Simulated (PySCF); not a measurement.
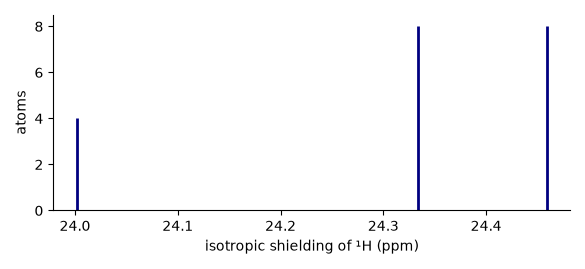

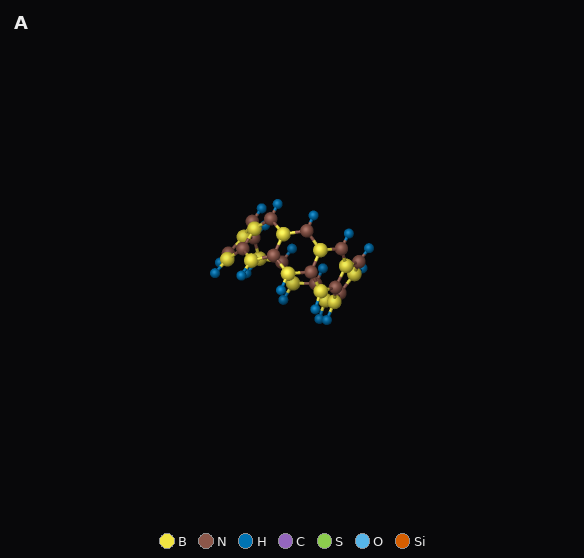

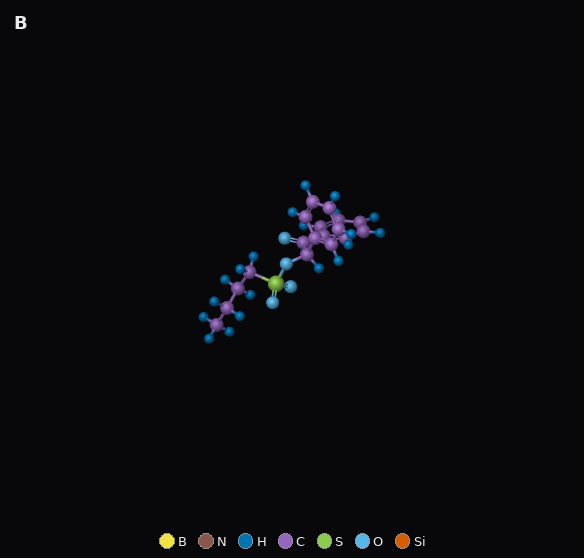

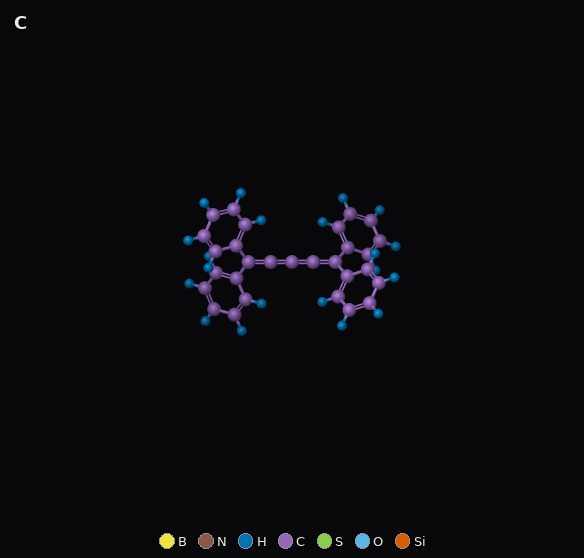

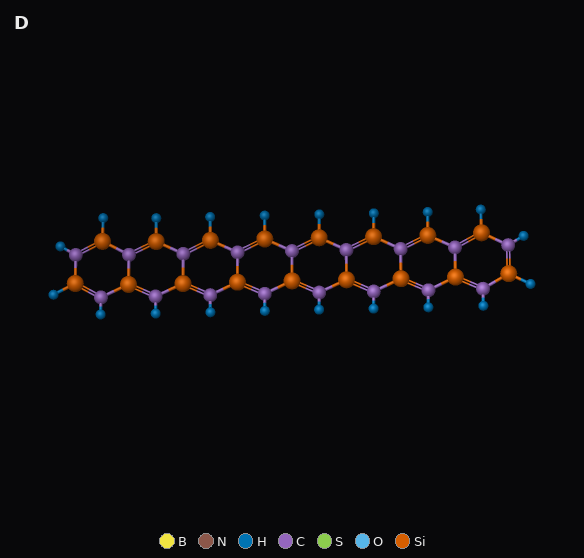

The sticks are computed shieldings of one of the molecules, for one fixed geometry (GFN2-xTB) without averaging over rotations. Low shielding means a high chemical shift. Method: GIAO KT3/pcSseg-1 NMR shielding, non-relativistic, gas phase (PySCF 2.14.0).

**Match the spectrum to a structure.**

C, `C(=C=C(c1ccccc1)c1ccccc1)=C=C(c1ccccc1)c1ccccc1`. Its 20 H atoms give lines at 24.00 (4 atoms), 24.33 (8 atoms), 24.46 (8 atoms) ppm.

The geometry is semi-empirical. Around B, Si such bond lengths and angles can be off by a tenth of an ångström or more and by several degrees, and values that hang on the shape move with them.

Run times: 4 timed runs behind this (KT3/pcSseg-1 NMR shielding; inputs of 43 to 54 atoms) took 46 to 82 s of wall time each, on 2 to 4 threads of AMD EPYC 7R43 or Arm Neoverse N1. The hosts were shared with other jobs, which can slow a run.
